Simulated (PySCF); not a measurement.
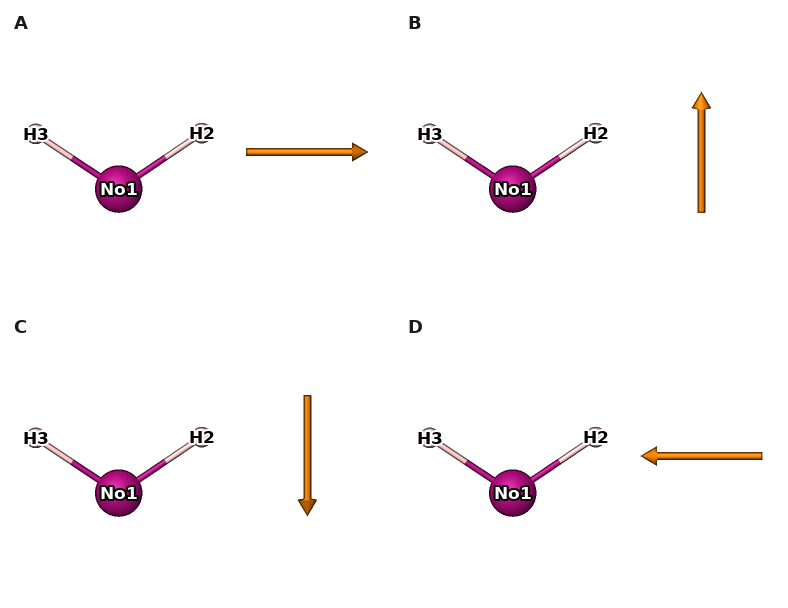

The same molecule four times, each with an arrow. The species is neutral and a spin singlet. Computed geometry: PBE0/RSC97/def2-TZVP with core potentials optimisation. Method: RKS-based PBE0, No Stuttgart RSC 1997 with ECP60, H def2-TZVP; scalar-relativistic core potentials; density fitting (PySCF 2.14.0).

> Which arrow points along the dipole moment, from the negative to the positive end?

C. The dipole moment is 5.68 D; it points from the side of H2, H3 to the side of No1 (the outermost atoms at the two ends).

The PySCF run behind this (3 atoms in its input) took 46 s of wall time on 2 threads of Intel Xeon 6975P-C (Granite Rapids). The host was shared, so the time is rough.
